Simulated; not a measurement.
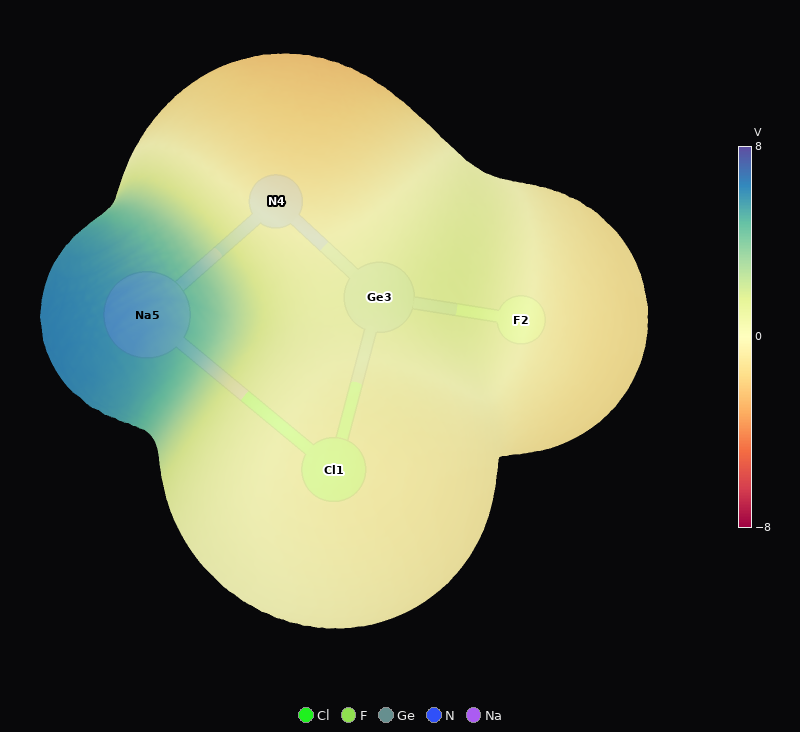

ClFGeNNa. The molecular electrostatic potential painted on the density surface at 0.002 e/bohr³, seen at a tilt; red is negative and blue positive.

Geometry: B3LYP-D3(BJ)/def2-SVP.

Computed with an electronic-structure code, isolated molecule in a Gaussian basis; Kohn-Sham density functional theory, functional PBE0.

Input

```
crystal:
  periodic: [false, false, false]
  atoms:
    - symbol: Cl
      position_ang: [-0.101571, 0.681621, -2.429113]
    - symbol: F
      position_ang: [-1.646685, 3.394568, -2.532242]
    - symbol: Ge
      position_ang: [-1.630183, 2.073915, -1.396516]
    - symbol: N
      position_ang: [-2.293922, 1.541089, 0.051146]
    - symbol: Na
      position_ang: [-1.142113, -0.380763, 0.040352]
basis:
  gaussian:
    orbitals: def2-TZVPD
hamiltonian:
  xc: pbe0
output: {forces: true, orbitals: {seedname: orbitals}}
```

Launched as:

```sh
dft run input.yaml --threads 1 --pin off --max-ram 2610MiB --events-out events.jsonl --progress --plain --runs-dir runs
```

> Where is the surface potential most negative and most positive?

The most negative region (about −2.3 V) lies over N4, the most positive (about +6.3 V) over Na5. N4 is the likeliest acceptor of a hydrogen bond.

> What dipole moment does the calculation give?

Its dipole moment is 6.90 D.

Timing: the run behind this (5 atoms in its input) took 19 s (wall time) on one thread of Arm Neoverse V1. The host was shared with other jobs. The program was a development build.
